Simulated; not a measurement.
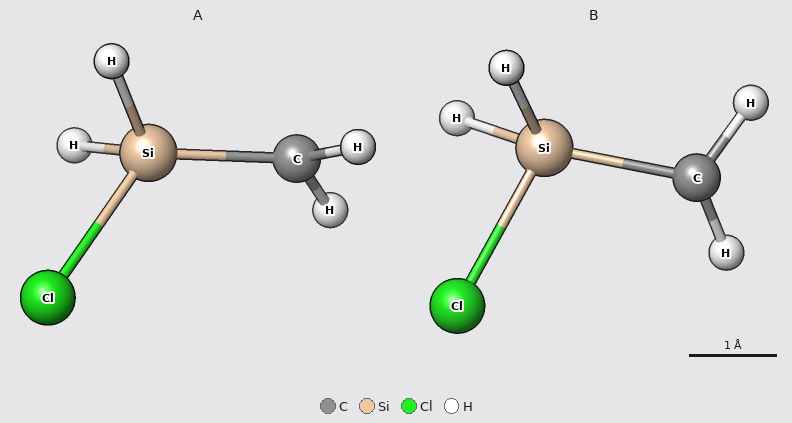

Two geometries of CH4ClSi (charge −1), drawn at one scale. One is the start of a relaxation, the other its converged end. Style: ball-and-stick. Shown face on.

Theory: RKS PBE0-D4/def2-TZVPD. Settings: force threshold 0.005 eV/Å; at most 200 steps.

Which of the two is the end point?

Answer. Structure A is the relaxed one. The atom that moves furthest after the best rigid fit is an H atom (0.90 Å). By element the largest moves are H 0.90 Å, Cl 0.44 Å, C 0.40 Å, Si 0.06 Å. Among the contacts that change: Cl–Si 2.161 → 2.252 Å, C–Si 1.790 → 1.741 Å, H–Si 1.511 → 1.497 Å, H–Si 1.489 → 1.497 Å. Bond angles that change, for instance: C–Si–H 135.5° → 114.8°, C–Si–Cl 106.8° → 123.7°, H–Si–H 100.2° → 109.1°. Over 8 accepted moves (9 points after the start) the energy falls by 0.391 eV. The largest force component goes from 0.78 to 0.0025 eV/Å. The line search rejected the trial step at point 6 of the run, counted from 0.

The PBE0-D4/def2-TZVPD relaxation behind this (7 atoms in its input) took 35 s (wall time) on 2 threads of Arm Neoverse V1. Launch command: `dft run in.yaml --threads 2 --pin off --events-out ev --progress --plain --max-ram 4352MiB`. The host was shared, so the time is rough. The program was a development build.
